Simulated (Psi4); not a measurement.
# BH: single-point calculation

System: BH (borane(1)), SMILES [BH].
Method: MN15/def2-TZVP, RKS (Psi4 1.11).

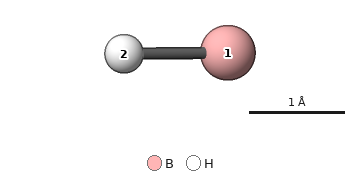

Fig. 1: The structure (ball-and-stick view, seen at a tilt; atoms are numbered from 1 in the order of the input).

The input (bh.py):
```python
import psi4

psi4.set_memory('1600 MB')
psi4.set_num_threads(1)
psi4.set_output_file('run.log', False)

geom = psi4.geometry("""
0 1
B      0.000000     0.000000     0.000000
H      0.000000     0.000000     1.232400
symmetry c1
""")

psi4.set_options({
    'puream': True,
    'scf_type': 'df',
    'dft_radial_points': 99,
    'dft_spherical_points': 590,
    'df_basis_scf': 'cc-pvdz-jkfit',
})

result = psi4.energy("mn15/def2-TZVP")
print('E =', round(result, 9))
for k, v in sorted(psi4.core.scalar_variables().items()):
    print(f'{k:45s} {v:18.10f}')
```

Run as:
```bash
python bh.py
```

The program's output:
```
h
    h
    h

    -----------------------------------------------------------------------

    Memory:     1.5 GiB
    Threads:    1
                ecpint, einsums, f̶o̶r̶t̶e̶, gauxc, gcp, g̶d̶m̶a̶, geometric, g̶p̶u̶_̶d̶f̶c̶c̶,
                i̶n̶t̶e̶g̶r̶a̶t̶o̶r̶x̶x̶, i̶p̶i̶, libefp, m̶d̶i̶, m̶p̶2̶d̶, m̶r̶c̶c̶, ooo,
                o̶p̶e̶n̶f̶e̶r̶m̶i̶o̶n̶p̶s̶i̶4̶, pcmsolver, p̶s̶i̶4̶f̶o̶c̶k̶c̶i̶, p̶s̶i̶x̶a̶s̶,
                p̶y̶e̶i̶n̶s̶u̶m̶s̶, r̶e̶s̶p̶, s̶i̶m̶i̶n̶t̶, s̶n̶s̶m̶p̶2̶,
                v̶2̶r̶d̶m̶_̶c̶a̶s̶s̶c̶f̶

   => Loading Basis Set <=

    Name: DEF2-TZVP
    Role: ORBITAL
    Keyword: BASIS

         ---------------------------------------------------------
                                   SCF
                              RKS Reference
                        1 Threads,   1525 MiB Core
         ---------------------------------------------------------

  ==> Geometry <==

    Molecular point group: c1
    Full point group: C_inf_v

    Geometry (in Angstrom), charge = 0, multiplicity = 1:

       Center              X                  Y                   Z               Mass
    ------------   -----------------  -----------------  -----------------  -----------------
         B            0.000000000000     0.000000000000    -0.103356086618    11.009305360000
         H            0.000000000000     0.000000000000     1.129043913382     1.007825032230

  Running in c1 symmetry.

  Rotational constants: A = ************  B =     12.02123  C =     12.02123 [cm^-1]
  Rotational constants: A = ************  B = 360387.34701  C = 360387.34701 [MHz]
  Nuclear repulsion =    2.146937725860111

  Charge       = 0
  Multiplicity = 1
  Electrons    = 6
  Nalpha       = 3
  Nbeta        = 3

  ==> Algorithm <==

  SCF Algorithm Type is DF.
  DIIS enabled.
  MOM disabled.
  Fractional occupation disabled.
  Guess Type is SAD.
  Energy threshold   = 1.00e-06
  Density threshold  = 1.00e-06
  Integral threshold = 1.00e-12

  ==> Primary Basis <==

  Basis Set: DEF2-TZVP
    Blend: DEF2-TZVP
    Number of shells: 15
    Number of basis functions: 37
    Number of Cartesian functions: 42
    Spherical Harmonics?: true
    Max angular momentum: 3

  ==> DFT Potential <==

   => LibXC <=

    Version 7.1.2

   => Composite Functional: MN15 <=

   MN15 Hybrid Meta-GGA Exchange-Correlation Functional

    Deriv               =              1
    GGA                 =           TRUE
    Meta                =           TRUE

    Exchange Hybrid     =           TRUE
    MP2 Hybrid          =          FALSE

   => Exchange Functionals <=

    1.0000   XC_HYB_MGGA_X_MN15

   => Exact (HF) Exchange <=

    0.4400               HF

   => Correlation Functionals <=

    1.0000   XC_MGGA_C_MN15

   => LibXC Density Thresholds  <==

    XC_MGGA_C_MN15:  1.00E-15
    XC_HYB_MGGA_X_MN15:  1.00E-15

   => Molecular Quadrature <=

    Radial Scheme          =       TREUTLER
    Pruning Scheme         =           NONE
    Nuclear Scheme         =       TREUTLER

    Blocking Scheme        =         OCTREE
    BS radius alpha        =              1
    Pruning alpha          =              1
    Radial Points          =             99
    Spherical Points       =            590
    Total Points           =         113160
    Total Blocks           =            903
    Max Points             =            256
    Max Functions          =             37
    Weights Tolerance      =       1.00E-15

   => Loading Basis Set <=

    Name: CC-PVDZ-JKFIT
    Role: JKFIT
    Keyword: DF_BASIS_SCF

  ==> Integral Setup <==

  DFHelper Memory: AOs need 0.001 GiB; user supplied 0.822 GiB.
  SCF_SUBTYPE=INCORE selected. In-core MEM_DF algorithm will be used.
  Using in-core AOs.

  ==> MemDFJK: Density-Fitted J/K Matrices <==

    J tasked:                   Yes
    K tasked:                   Yes
    wK tasked:                   No
    Memory [MiB]:               842
    Algorithm:                 Core
    Schwarz Cutoff:           1E-12
    Mask sparsity (%):       0.0000
    Fitting Condition:        1E-10

   => Auxiliary Basis Set <=

  Basis Set: CC-PVDZ-JKFIT
    Blend: CC-PVDZ-JKFIT
    Number of shells: 33
    Number of basis functions: 93
    Number of Cartesian functions: 106
    Spherical Harmonics?: true
    Max angular momentum: 3

  Cached 100.0% of DFT collocation blocks in 0.295 [GiB].

  Minimum eigenvalue in the overlap matrix is 1.0866001961E-02.
  Reciprocal condition number of the overlap matrix is 2.4900606576E-03.
    Using symmetric orthogonalization.

  ==> Pre-Iterations <==

  SCF Guess: Superposition of Atomic Densities via on-the-fly atomic UHF (no occupation information).

   -------------------------
    Irrep   Nso     Nmo
   -------------------------
     A         37      37
   -------------------------
    Total      37      37
   -------------------------

  ==> Iterations <==

                           Total Energy        Delta E     RMS |[F,P]|

   @DF-RKS iter SAD:   -24.79491299984783   -2.47949e+01   0.00000e+00
   @DF-RKS iter   1:   -25.25350341085507   -4.58590e-01   3.11548e-03 ADIIS/DIIS
   @DF-RKS iter   2:   -25.26248575006548   -8.98234e-03   8.31708e-04 ADIIS/DIIS
   @DF-RKS iter   3:   -25.26300313689872   -5.17387e-04   1.11682e-04 ADIIS/DIIS
   @DF-RKS iter   4:   -25.26301474626550   -1.16094e-05   1.66950e-05 DIIS
   @DF-RKS iter   5:   -25.26301503239365   -2.86128e-07   2.31908e-06 DIIS
   @DF-RKS iter   6:   -25.26301503939417   -7.00051e-09   3.38268e-07 DIIS
  Energy and wave function converged.

  ==> Post-Iterations <==

   Electrons on quadrature grid:
      Ntotal   =    6.0000000007 ; deviation = 6.959e-10

    Orbital Energies [Eh]
    ---------------------

    Doubly Occupied:

       1A     -6.780062     2A     -0.523183     3A     -0.268158

    Virtual:

       4A     -0.061149     5A     -0.061149     6A      0.113214
       7A      0.156471     8A      0.188643     9A      0.202164
      10A      0.202164    11A      0.425518    12A      0.425518
      13A      0.442332    14A      0.442332    15A      0.487064
      16A      0.689625    17A      0.767954    18A      0.893417
      19A      0.913268    20A      0.913268    21A      1.472731
      22A      1.472731    23A      1.678424    24A      1.678424
      25A      1.689334    26A      1.689334    27A      1.711609
      28A      1.737046    29A      1.737046    30A      1.756121
      31A      1.756121    32A      1.908332    33A      2.304045
      34A      2.304045    35A      2.660341    36A      2.843084
      37A     13.050488

    Final Occupation by Irrep:
              A
    DOCC [     3 ]
    NA   [     3 ]
    NB   [     3 ]

  @DF-RKS Final Energy:   -25.26301503939417

   => Energetics <=

    Nuclear Repulsion Energy =              2.1469377258601106
    One-Electron Energy =                 -37.2183437125905670
    Two-Electron Energy =                  12.2507292912570129
    DFT Exchange-Correlation Energy =      -2.4423383439207238
    Empirical Dispersion Energy =           0.0000000000000000
    VV10 Nonlocal Energy =                  0.0000000000000000
    Total Energy =                        -25.2630150393941655

Computation Completed

Properties will be evaluated at   0.000000,   0.000000,   0.000000 [a0]

Properties computed using the SCF density matrix

 Multipole Moments:

 ------------------------------------------------------------------------------------
     Multipole            Electronic (a.u.)      Nuclear  (a.u.)        Total (a.u.)
 ------------------------------------------------------------------------------------

 L = 1.  Multiply by 2.5417464519 to convert [e a0] to [Debye]
 Dipole X            :          0.0000000            0.0000000            0.0000000
 Dipole Y            :          0.0000000            0.0000000            0.0000000
 Dipole Z            :         -0.5557695            1.1570103            0.6012408
 Magnitude           :                                                    0.6012408

 ------------------------------------------------------------------------------------

	total time  =          3 seconds =       0.05 minutes
```

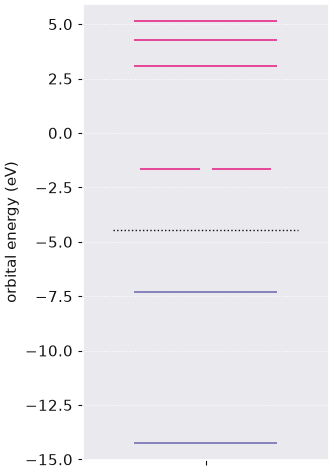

Fig. 2: Orbital energies near the frontier; the dotted line parts filled from empty levels, and levels within 0.02 eV of each other stand side by side. Highest filled −7.30 eV, lowest empty −1.66 eV, 5.64 eV apart.

Results in brief:

```json
{"quantity": "outcome", "value": "converged"}
{"quantity": "total energy", "value": "−25.263015 hartree"}
{"quantity": "basis functions", "value": "37"}
{"quantity": "HOMO", "value": "−7.30 eV"}
{"quantity": "LUMO", "value": "−1.66 eV"}
{"quantity": "dipole moment", "value": "1.53 D"}
{"quantity": "hardware", "value": "1 thread of Intel Xeon (Sapphire Rapids), 16 GiB of memory available, shared host"}
{"quantity": "wall time", "value": "4.8 s"}
{"quantity": "peak memory", "value": "0.51 GiB"}
```
